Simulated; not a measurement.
**Geometry relaxation of TaNH4ClOF3**

The run: geometry relaxation of TaNH4ClOF3. Method and program: RKS revPBE/def2-SVP.

The input holds or restrains some coordinates. It belongs to a series of runs on one base structure; here: pulled along the bonds that form and break, towards end A. Figures and captions count atoms from 1; the log counts them from 0 in places.

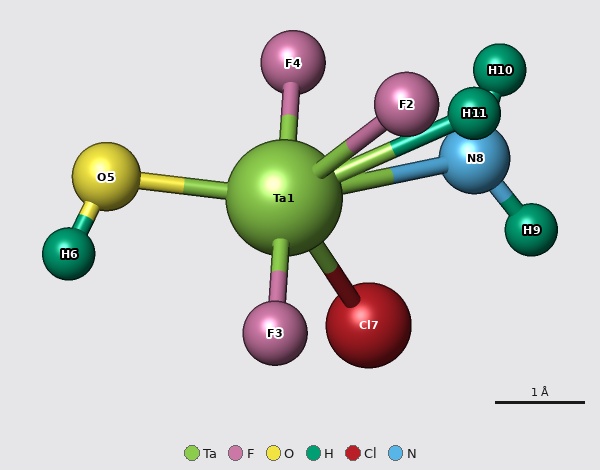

**Figure 1.** The structure as given in the input (ball-and-stick view, seen at a tilt; atoms are numbered from 1 in the order of the input). Sticks mark near contacts.

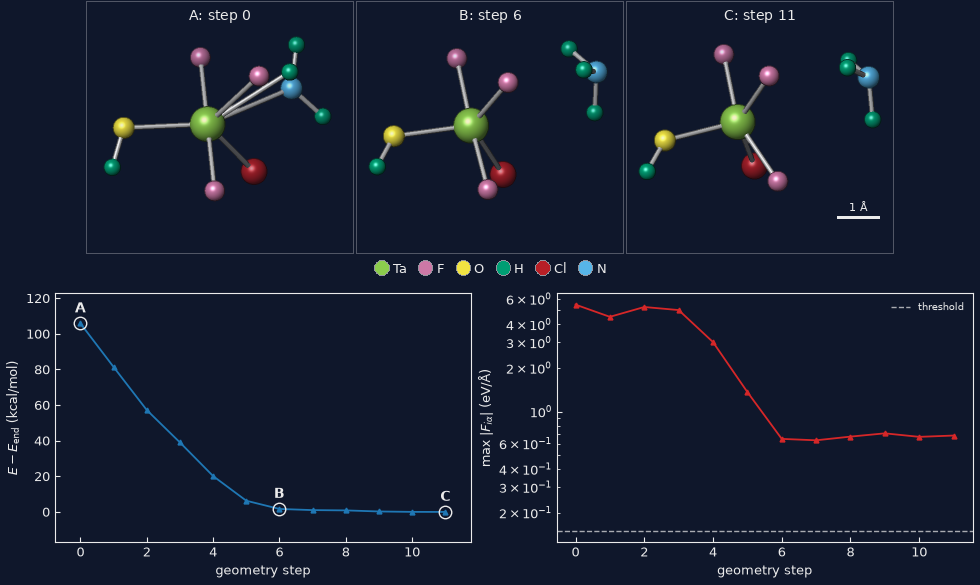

**Figure 2.** Frames of the restrained relaxation (ball-and-stick view, seen at a tilt) above the curves, on which the letters mark them (the first geometry is step 0 here and step 1 in the log).

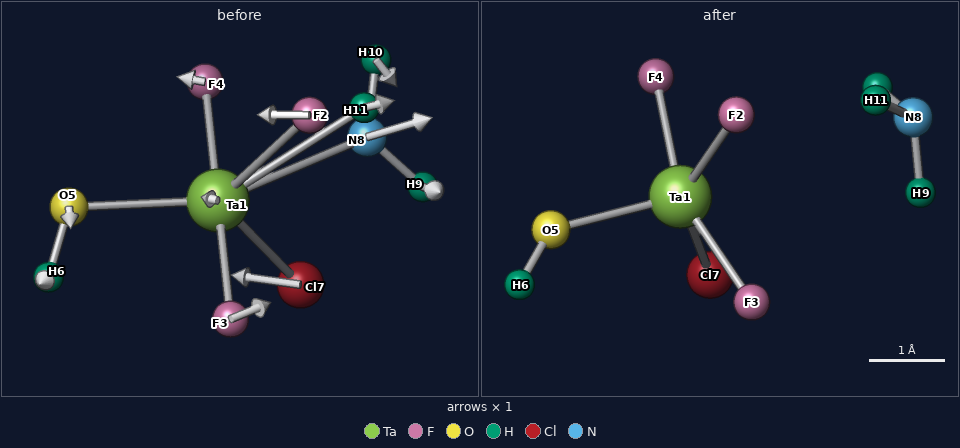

**Figure 3.** Before (left) and after (right) the restrained relaxation, at one scale (ball-and-stick view, seen at a tilt). The white arrows give the displacements, at true length. The energy falls by 105.8 kcal/mol in 11 geometry steps. The largest force component goes from 5.5 to 0.68 eV/Å. The atom that moves furthest after the best rigid fit is N8 (1.04 Å). Largest moves by element: N 1.04 Å, Cl 1.02 Å, F 0.79 Å, H 0.73 Å, O 0.33 Å, Ta 0.30 Å. Distances before and after: Ta1–N8 2.460 → 3.354 Å, Ta1–H11 2.367 → 2.966 Å, N8–H11 1.541 → 1.041 Å, Ta1–F2 2.280 → 1.922 Å. New bonds form: N8–H11 (1.54 → 1.04 Å). Bonds break: Ta1–N8 (2.46 → 3.35 Å). Among the angles that change: Ta1–O5–H6 109.5° → 135.7°, F2–Ta1–Cl7 120.0° → 145.1°, F3–Ta1–F4 180.0° → 159.7°. (Atoms are counted from 1 in the order of the input.)

These pictures come from the run below.

## Input
```yaml
crystal:
  periodic: [false, false, false]
  atoms:
    - { symbol: Ta, position_ang: [0.0, 0.0, 0.0] }
    - { symbol: F, position_ang: [2.28, 0.0, 0.0] }
    - { symbol: F, position_ang: [0.0, 0.0, 1.93] }
    - { symbol: F, position_ang: [0.0, 0.0, -1.93] }
    - { symbol: O, position_ang: [-1.01, 1.7493, 0.0] }
    - { symbol: H, position_ang: [-1.4859, 1.8638, 0.8834] }
    - { symbol: Cl, position_ang: [-1.235, -2.139, 0.0] }
    - { symbol: "N", position_ang: [0.7757, -2.0318, -1.1497] }
    - { symbol: H, position_ang: [0.6234, -2.9825, -0.7064] }
    - { symbol: H, position_ang: [1.2623, -1.9565, -2.0884] }
    - { symbol: H, position_ang: [1.9521, -1.1656, -0.6596] }
basis:
  gaussian: { orbitals: def2-SVP }
hamiltonian:
  xc: revpbe
relax:
  f_tol: 0.15
  max_steps: 25
  restrain:
    - { distance: [0, 7], at: 3.36, k: 30.0 }
    - { distance: [10, 1], at: 2.12, k: 30.0 }
    - { distance: [0, 1], at: 1.93, k: 30.0 }
    - { distance: [10, 7], at: 1.06, k: 30.0 }
```

Run as:
```bash
dft run input.yaml --threads 4 --pin off --max-ram 5120MiB --backend cpu --events-out ev --progress --plain --runs-dir out
```

## The program's output
```
The last accepted step is kept in [file] (removed where the run ends without a failure and the disk answers)
Engine: dft, x86_64-unknown-linux-gnu
Functional definition: revPBE
  parameter kappa = 1.245
  parameter beta = 0.06672455060314922
  exchange = pbe_x(kappa = kappa, mu = beta*pi^2/3)
  correlation = pbe_c(beta = beta)
1490 factors; their error is unknown
mean field evaluation 1: about -25794.4324 eV, gradient 9.9e1 eV
mean field evaluation 2: about -25444.0046 eV, gradient 3.4e2 eV
mean field evaluation 4: about -25810.1539 eV, gradient 4.7e1 eV
mean field evaluation 8: about -25814.1160 eV, gradient 1.9e0 eV
mean field evaluation 16: about -25814.0380 eV, gradient 6.9e-3 eV
mean field -25814.03795337 eV, -948.6483974030 hartree, gradient 2.3e-5 eV, S^2 0.000000; 0 other end points of the search recorded, 0 dependent functions left out
the calculation of the forces begins
reference -25814.03803567 eV, -948.6484004274 hartree; 38, 38 occupied and 102, 102 virtual orbitals, 1490 factors
relax step   1: F+E_penalty+E_count = -25814.03795337 eV  Δ(F+E_penalty+E_count) = +0.000e0 eV  max|allowed force component| = 5.478e0 eV/Å  E_restraint = 25.69561537 eV  max|allowed force component, restraints' pulls added| = 2.880e1 eV/Å  Δτ_max = 0.0000 Å  (36 SCF iters, accepted)
  distance Ta 0 - N 7 = 2.4600 Å
  distance H 10 - F 1 = 1.3788 Å
  distance Ta 0 - F 1 = 2.2800 Å
  distance H 10 - N 7 = 1.5409 Å
these checks for a lower state are left out or cut short: starts, cluster_reference, orbital_swaps, neighbouring_geometries, increment
1490 factors; their error is unknown
mean field evaluation 32: about -25815.0989 eV, gradient 8.8e-6 eV
mean field -25815.09894705 eV, -948.6873882016 hartree, gradient 8.8e-6 eV, S^2 0.000000; 0 other end points of the search recorded, 0 dependent functions left out
[... from here on the field's lines of each further geometry are left out, up to the last ...]
relax step   2: F+E_penalty+E_count = -25815.09894705 eV  Δ(F+E_penalty+E_count) = -1.061e0 eV  max|allowed force component| = 4.511e0 eV/Å  E_restraint = 11.40438681 eV  max|allowed force component, restraints' pulls added| = 2.020e1 eV/Å  Δτ_max = 0.1950 Å  (45 SCF iters, accepted)
relax step   3: F+E_penalty+E_count = -25816.14708499 eV  Δ(F+E_penalty+E_count) = -1.048e0 eV  max|allowed force component| = 5.274e0 eV/Å  E_restraint = 3.68802322 eV  max|allowed force component, restraints' pulls added| = 8.462e0 eV/Å  Δτ_max = 0.1949 Å  (40 SCF iters, accepted)
relax step   4: F+E_penalty+E_count = -25816.93589653 eV  Δ(F+E_penalty+E_count) = -7.888e-1 eV  max|allowed force component| = 5.024e0 eV/Å  E_restraint = 0.87309429 eV  max|allowed force component, restraints' pulls added| = 4.571e0 eV/Å  Δτ_max = 0.1947 Å  (40 SCF iters, accepted)
relax step   5: F+E_penalty+E_count = -25817.75444015 eV  Δ(F+E_penalty+E_count) = -8.185e-1 eV  max|allowed force component| = 3.019e0 eV/Å  E_restraint = 0.13547306 eV  max|allowed force component, restraints' pulls added| = 2.607e0 eV/Å  Δτ_max = 0.1949 Å  (38 SCF iters, accepted)
relax step   6: F+E_penalty+E_count = -25818.35513433 eV  Δ(F+E_penalty+E_count) = -6.007e-1 eV  max|allowed force component| = 1.364e0 eV/Å  E_restraint = 0.05636706 eV  max|allowed force component, restraints' pulls added| = 1.200e0 eV/Å  Δτ_max = 0.1998 Å  (38 SCF iters, accepted)
relax step   7: F+E_penalty+E_count = -25818.55528165 eV  Δ(F+E_penalty+E_count) = -2.001e-1 eV  max|allowed force component| = 6.471e-1 eV/Å  E_restraint = 0.01040314 eV  max|allowed force component, restraints' pulls added| = 2.659e-1 eV/Å  Δτ_max = 0.2000 Å  (37 SCF iters, accepted)
relax step   8: F+E_penalty+E_count = -25818.58332566 eV  Δ(F+E_penalty+E_count) = -2.804e-2 eV  max|allowed force component| = 6.327e-1 eV/Å  E_restraint = 0.00809907 eV  max|allowed force component, restraints' pulls added| = 3.746e-1 eV/Å  Δτ_max = 0.1996 Å  (38 SCF iters, accepted)
relax step   9: F+E_penalty+E_count = -25818.59048526 eV  Δ(F+E_penalty+E_count) = -7.160e-3 eV  max|allowed force component| = 6.709e-1 eV/Å  E_restraint = 0.00799740 eV  max|allowed force component, restraints' pulls added| = 6.040e-1 eV/Å  Δτ_max = 0.1951 Å  (38 SCF iters, accepted)
relax step  10: F+E_penalty+E_count = -25818.61663317 eV  Δ(F+E_penalty+E_count) = -2.615e-2 eV  max|allowed force component| = 7.067e-1 eV/Å  E_restraint = 0.00657919 eV  max|allowed force component, restraints' pulls added| = 1.855e-1 eV/Å  Δτ_max = 0.2000 Å  (38 SCF iters, accepted)
relax step  11: F+E_penalty+E_count = -25818.62665462 eV  Δ(F+E_penalty+E_count) = -1.002e-2 eV  max|allowed force component| = 6.684e-1 eV/Å  E_restraint = 0.00790734 eV  max|allowed force component, restraints' pulls added| = 1.801e-1 eV/Å  Δτ_max = 0.0910 Å  (32 SCF iters, accepted)
the calculation of the forces begins
reference -25818.62785869 eV, -948.8170733122 hartree; 38, 38 occupied and 102, 102 virtual orbitals, 1490 factors
relax step  12: F+E_penalty+E_count = -25818.62777364 eV  Δ(F+E_penalty+E_count) = -1.119e-3 eV  max|allowed force component| = 6.824e-1 eV/Å  E_restraint = 0.00745772 eV  max|allowed force component, restraints' pulls added| = 1.490e-1 eV/Å  Δτ_max = 0.0539 Å  (33 SCF iters, accepted)
  distance Ta 0 - N 7 = 3.3545 Å
  distance H 10 - F 1 = 2.1268 Å
  distance Ta 0 - F 1 = 1.9219 Å
  distance H 10 - N 7 = 1.0412 Å
1490 factors; their error is unknown
mean field evaluation 128: about -25818.6278 eV, gradient 4.3e-3 eV
mean field -25818.62777364 eV, -948.8170701868 hartree, gradient 7.4e-6 eV, S^2 0.000000; 1 other end points of the search recorded, 0 dependent functions left out
the calculation of the forces begins
reference -25818.62785869 eV, -948.8170733122 hartree; 38, 38 occupied and 102, 102 virtual orbitals, 1490 factors
Total energy: -25818.62785869 eV, -948.8170733122 hartree
Atom 0 at    -0.215067     0.123189    -0.147459 Å, force     0.410463    -0.219945    -0.113222 eV/Å
Atom 1 at     1.677892     0.429735    -0.275749 Å, force    -0.278634     0.155140     0.068720 eV/Å
Atom 2 at     0.183331    -0.620655     1.565089 Å, force    -0.005394     0.000554     0.003688 eV/Å
Atom 3 at    -0.246618     0.332015    -2.038985 Å, force     0.002468    -0.001237    -0.009691 eV/Å
Atom 4 at    -1.028688     1.726965     0.369611 Å, force    -0.078194     0.148991     0.132080 eV/Å
Atom 5 at    -1.296172     2.132918     1.215797 Å, force     0.019163    -0.032695    -0.081886 eV/Å
Atom 6 at    -1.927146    -1.476410    -0.346294 Å, force    -0.011116    -0.001337     0.002590 eV/Å
Atom 7 at     1.677703    -2.486786    -1.073717 Å, force     0.146616     0.627076     0.182380 eV/Å
Atom 8 at     1.160089    -2.866843    -0.274638 Å, force     0.007057     0.004873    -0.000186 eV/Å
Atom 9 at     1.058459    -2.380891    -1.883718 Å, force    -0.006775     0.000991    -0.002264 eV/Å
Atom 10 at     2.118817    -1.575537    -0.830637 Å, force    -0.205654    -0.682411    -0.182207 eV/Å
Dipole moment:    -0.311532     0.450165     0.392968 e Å
```

## Trajectory as extended XYZ (Å, eV, eV/Å), 12 frames, from step=1 to step=12
```
11
Properties=species:S:1:pos:R:3:forces:R:3 step=1 energy=-25814.03795
Ta    0.0000    0.0000    0.0000    0.5608  -2.3907  -1.5382
F     2.2800    0.0000    0.0000   -2.6093  -0.2000  -0.3147
F     0.0000    0.0000    1.9300    0.2180   0.0229  -0.6251
F     0.0000    0.0000   -1.9300   -0.4787   2.2066   0.2540
O    -1.0100    1.7493    0.0000    0.3275  -1.9282   0.9581
H    -1.4859    1.8638    0.8834    0.6214   0.0637  -1.0608
Cl   -1.2350   -2.1390    0.0000   -2.8676   1.8492   2.1391
N     0.7757   -2.0318   -1.1497    5.4779   2.0015   0.6048
H     0.6234   -2.9825   -0.7064    1.2026   0.9183  -0.8699
H     1.2623   -1.9565   -2.0884   -0.9041  -0.6501   0.5857
H     1.9521   -1.1656   -0.6596   -1.5485  -1.8933  -0.1331
11
Properties=species:S:1:pos:R:3:forces:R:3 step=2 energy=-25815.09895
Ta    0.0217    0.1218    0.0558    1.8078  -3.8781  -3.4185
F     2.1973    0.0924    0.0500   -3.0493   0.4616   0.0630
F     0.0027    0.0033    1.9379    0.0753   0.1019   0.4051
F    -0.0036    0.0256   -1.9137   -0.3559   1.6599   1.2201
O    -1.0122    1.7449    0.0053   -0.0755  -0.5574   0.9221
H    -1.4825    1.8655    0.8779    0.2635   0.2598  -0.6803
Cl   -1.2553   -2.1104    0.0206   -1.5386   2.1586   1.5095
N     0.9220   -2.1179   -1.1866    4.5108   4.2053   2.5436
H     0.6412   -2.9959   -0.7163    1.1514   0.1515  -0.6404
H     1.2725   -1.9725   -2.1161   -0.4048  -1.0089  -1.3795
H     1.8588   -1.3191   -0.7354   -2.3848  -3.5544  -0.5447
11
Properties=species:S:1:pos:R:3:forces:R:3 step=3 energy=-25816.14709
Ta    0.0447    0.2188    0.0888    2.2829  -5.2743  -3.8649
F     2.1026    0.1960    0.1016   -2.6514   0.6657   0.1006
F     0.0022    0.0053    1.9487   -0.0335   0.1344   0.7396
F    -0.0077    0.0440   -1.8912   -0.2132   1.3506   1.6222
O    -1.0158    1.7510    0.0161   -0.5853   0.8090   0.6180
H    -1.4840    1.8720    0.8751   -0.1053   0.4226  -0.2175
Cl   -1.2657   -2.0765    0.0367   -0.7952   2.2484   1.1365
N     1.0568   -2.1885   -1.2134    3.0470   2.9595   2.4707
H     0.6559   -3.0008   -0.7229    0.8503   0.2952  -0.7270
H     1.2693   -1.9901   -2.1565   -0.6434  -0.9661  -2.0795
H     1.8044   -1.4934   -0.8036   -1.1529  -2.6450   0.2011
11
Properties=species:S:1:pos:R:3:forces:R:3 step=4 energy=-25816.93590
Ta    0.0425    0.2569    0.0973    1.0912  -5.0237  -2.8325
F     2.0012    0.2686    0.1253   -1.4003   0.6437   0.0576
F    -0.0013    0.0098    1.9637   -0.0485   0.2165   0.4989
F    -0.0124    0.0775   -1.8521   -0.0737   0.8912   1.2327
O    -1.0269    1.7775    0.0299   -0.4390   0.9206   0.3278
H    -1.4953    1.8905    0.8796   -0.3166   0.4889   0.1414
Cl   -1.2799   -2.0068    0.0655   -0.2030   2.1689   0.7281
N     1.2049   -2.3099   -1.2488    2.3829   1.9524  -0.1921
H     0.6676   -3.0040   -0.7448    0.0452   0.0670  -0.4092
H     1.2438   -2.0203   -2.2256   -0.9895  -1.0157  -0.1593
H     1.8183   -1.6021   -0.8105   -0.0488  -1.3097   0.6067
11
Properties=species:S:1:pos:R:3:forces:R:3 step=5 energy=-25817.75444
Ta    0.0083    0.2146    0.0842    0.3370  -3.0186  -1.1369
F     1.9364    0.2913    0.1217   -0.9009   0.4485   0.0264
F    -0.0047    0.0195    1.9733   -0.0181   0.2358   0.2220
F    -0.0163    0.1068   -1.8255   -0.0299   0.4605   0.2440
O    -1.0285    1.7905    0.0472   -0.0523   0.1734   0.2646
H    -1.5096    1.9141    0.8875   -0.2264   0.4231   0.1586
Cl   -1.2886   -1.9159    0.0936   -0.0243   1.6110   0.3717
N     1.3582   -2.4204   -1.2961    1.5859   1.0642   0.0715
H     0.6660   -2.9838   -0.7710    0.3492   0.7769  -0.7680
H     1.2021   -2.0413   -2.2479   -0.7076  -0.7812   0.6152
H     1.8393   -1.6376   -0.7877   -0.3128  -1.3937  -0.0692
11
Properties=species:S:1:pos:R:3:forces:R:3 step=6 energy=-25818.35513
Ta   -0.0685    0.1274    0.0287    0.2831  -1.3636  -0.7504
F     1.8470    0.3063    0.0133   -0.7127   0.1863   0.1138
F     0.0039   -0.0231    1.9306    0.0319   0.0632   0.0329
F    -0.0878    0.1796   -1.8832   -0.0219   0.1591   0.2094
O    -1.0420    1.7448    0.1050   -0.2050   0.1163   0.4839
H    -1.4105    1.9835    0.9857    0.0494   0.1515  -0.2367
Cl   -1.4559   -1.8489    0.0073    0.1377   0.9071   0.1738
N     1.4985   -2.4775   -1.2657    0.5913   0.8109   0.1517
H     0.7332   -2.8998   -0.7146    0.2819   0.3353  -0.3808
H     1.1852   -2.0714   -2.1626   -0.2916  -0.4014   0.3157
H     1.9596   -1.6833   -0.7653   -0.1440  -0.9647  -0.1131
11
Properties=species:S:1:pos:R:3:forces:R:3 step=7 energy=-25818.55528
Ta   -0.1607    0.0730   -0.0342    0.2914  -0.1153   0.1005
F     1.7503    0.2281   -0.0706   -0.4589   0.2093   0.0919
F     0.0133   -0.1079    1.8688    0.0340  -0.0176  -0.1401
F    -0.1819    0.2796   -1.9295   -0.0368  -0.0317   0.0154
O    -1.0869    1.7098    0.1821    0.0292  -0.0929  -0.0662
H    -1.3241    2.1151    1.0366   -0.0012   0.0111   0.0633
Cl   -1.6282   -1.7704   -0.0478    0.0595   0.2659  -0.0309
N     1.6093   -2.4977   -1.2503    0.0885   0.4971   0.2608
H     0.8684   -2.8578   -0.6325    0.2039  -0.0307  -0.0216
H     1.1541   -2.0863   -2.0771    0.1067  -0.0481   0.0535
H     2.1489   -1.7478   -0.7661   -0.3162  -0.6471  -0.3267
11
Properties=species:S:1:pos:R:3:forces:R:3 step=8 energy=-25818.58333
Ta   -0.1849    0.0640   -0.0653    0.1878   0.3332  -0.1590
F     1.7177    0.2948   -0.1314   -0.3352   0.0657   0.0408
F     0.0435   -0.2240    1.8094    0.0266  -0.1138   0.0845
F    -0.2379    0.3163   -1.9547    0.0357  -0.0837  -0.0085
O    -1.0574    1.7159    0.2219   -0.0119  -0.0867   0.0303
H    -1.2789    2.1068    1.0888    0.0132  -0.0205   0.0002
Cl   -1.7650   -1.6707   -0.1535    0.0858   0.0492   0.0077
N     1.6552   -2.4996   -1.2085    0.1245   0.5983   0.3363
H     1.0050   -2.9107   -0.5284    0.0447  -0.0720  -0.0093
H     1.1205   -2.1688   -2.0207    0.0271  -0.0370  -0.0199
H     2.1448   -1.6864   -0.7783   -0.1982  -0.6327  -0.3031
11
Properties=species:S:1:pos:R:3:forces:R:3 step=9 energy=-25818.59049
Ta   -0.1962    0.0989   -0.1240    0.1076   0.1243   0.0533
F     1.7043    0.3341   -0.2145   -0.2975   0.1162   0.0407
F     0.0687   -0.3500    1.7197    0.0448  -0.0233  -0.0729
F    -0.2683    0.3823   -2.0087    0.0452  -0.0944   0.0342
O    -1.0520    1.7368    0.2676    0.0288  -0.0769   0.0914
H    -1.2689    2.0731    1.1599    0.0117  -0.0137  -0.0699
Cl   -1.8302   -1.5878   -0.2487    0.1094   0.0602  -0.0464
N     1.6707   -2.5005   -1.1619   -0.2853   0.4915   0.3960
H     1.1407   -2.9814   -0.4073    0.2471   0.2982  -0.4443
H     1.0300   -2.2042   -1.9206    0.2450  -0.2112   0.2853
H     2.1636   -1.6637   -0.7821   -0.2569  -0.6709  -0.2674
11
Properties=species:S:1:pos:R:3:forces:R:3 step=10 energy=-25818.61663
Ta   -0.2095    0.1328   -0.1393    0.4793  -0.2402  -0.1077
F     1.6909    0.3855   -0.2702   -0.3599   0.2199   0.0875
F     0.1557   -0.5061    1.6298   -0.0379   0.0801  -0.1209
F    -0.2520    0.3403   -2.0342   -0.0025   0.0187   0.0908
O    -1.0589    1.7498    0.3253    0.0349  -0.0656   0.0735
H    -1.2808    2.0881    1.2135   -0.0197   0.0401  -0.0277
Cl   -1.8391   -1.5465   -0.3203   -0.0524   0.0364   0.0124
N     1.6512   -2.4924   -1.0935    0.3750   0.6932   0.0977
H     1.1012   -2.8896   -0.3307   -0.0963  -0.0497   0.1159
H     1.0607   -2.2996   -1.9080   -0.0300  -0.0261  -0.0089
H     2.1432   -1.6245   -0.7929   -0.2903  -0.7067  -0.2126
11
Properties=species:S:1:pos:R:3:forces:R:3 step=11 energy=-25818.62666
Ta   -0.2119    0.1228   -0.1506    0.2463   0.0797  -0.0070
F     1.6812    0.4269   -0.2770   -0.2907   0.1267   0.0743
F     0.1639   -0.5752    1.5865    0.0283  -0.0111  -0.0048
F    -0.2519    0.3339   -2.0415    0.0073   0.0009  -0.0152
O    -1.0403    1.7379    0.3557    0.0752  -0.1342  -0.0210
H    -1.2773    2.1065    1.2271   -0.0013  -0.0044  -0.0262
Cl   -1.9094   -1.4911   -0.3370   -0.0090  -0.0137  -0.0065
N     1.6763   -2.4897   -1.0774    0.1329   0.6135   0.1998
H     1.1424   -2.8787   -0.2934    0.0132   0.0059   0.0016
H     1.0722   -2.3718   -1.8970   -0.0071   0.0049  -0.0063
H     2.1174   -1.5840   -0.8161   -0.1950  -0.6684  -0.1889
11
Properties=species:S:1:pos:R:3:forces:R:3 step=12 energy=-25818.62777
Ta   -0.2151    0.1232   -0.1475    0.4105  -0.2199  -0.1132
F     1.6779    0.4297   -0.2757   -0.2786   0.1551   0.0687
F     0.1833   -0.6207    1.5651   -0.0054   0.0006   0.0037
F    -0.2466    0.3320   -2.0390    0.0025  -0.0012  -0.0097
O    -1.0287    1.7270    0.3696   -0.0782   0.1490   0.1321
H    -1.2962    2.1329    1.2158    0.0192  -0.0327  -0.0819
Cl   -1.9271   -1.4764   -0.3463   -0.0111  -0.0013   0.0026
N     1.6777   -2.4868   -1.0737    0.1466   0.6271   0.1824
H     1.1601   -2.8668   -0.2746    0.0071   0.0049  -0.0002
H     1.0585   -2.3809   -1.8837   -0.0068   0.0010  -0.0023
H     2.1188   -1.5755   -0.8306   -0.2057  -0.6824  -0.1822
```

## Results in brief

- outcome: converged under the restraints of the input
- total energy: −25818.6279 eV
- mean-field energy: −25818.6279 eV
- largest force (length of the vector) at the end, held atoms and coordinates included: 0.736 eV/Å
- hardware: 4 threads of Intel Xeon (Sapphire Rapids), 32 GiB of memory available, shared host
- wall time: 20 s (CPU time 71 s)
- peak memory: 0.23 GiB
